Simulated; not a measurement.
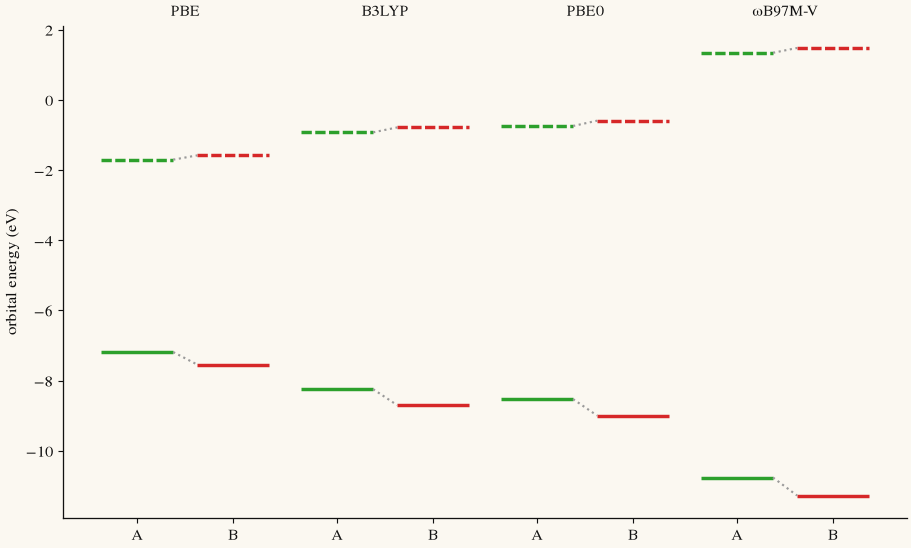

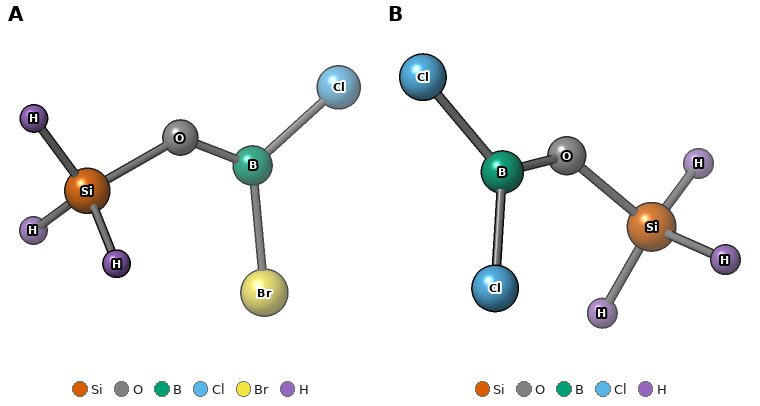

One change: A, BSiH₃OBrCl (SMILES [SiH3]OB(Cl)Br), becomes B, BSiH₃OCl₂ (SMILES [SiH3]OB(Cl)Cl). Br on B is replaced by Cl. HOMO (solid) and LUMO (dashed) computed in def2-TZVPP at PBE0-D4/def2-TZVP geometries, both minima by their frequencies, gas phase. Empty levels above zero depend strongly on the basis.

### What does the change do to HOMO and LUMO?

PBE: the HOMO falls by 0.36 eV, the LUMO rises by 0.12 eV, and the separation goes from 5.48 to 5.96 eV. B3LYP: the HOMO falls by 0.45 eV, the LUMO rises by 0.14 eV, and the separation goes from 7.32 to 7.91 eV. PBE0: the HOMO falls by 0.47 eV, the LUMO rises by 0.15 eV, and the separation goes from 7.78 to 8.40 eV. ωB97M-V: the HOMO falls by 0.51 eV, the LUMO rises by 0.14 eV, and the separation goes from 12.10 to 12.75 eV.

### Do the functionals agree on the effect?

They agree on the direction for both levels; the HOMO shift lies between −0.51 and −0.36 eV and the LUMO shift between 0.12 and 0.15 eV, while the separations themselves differ by up to 6.8 eV between functionals.

Known limits of this run: one conformer of each flexible molecule.
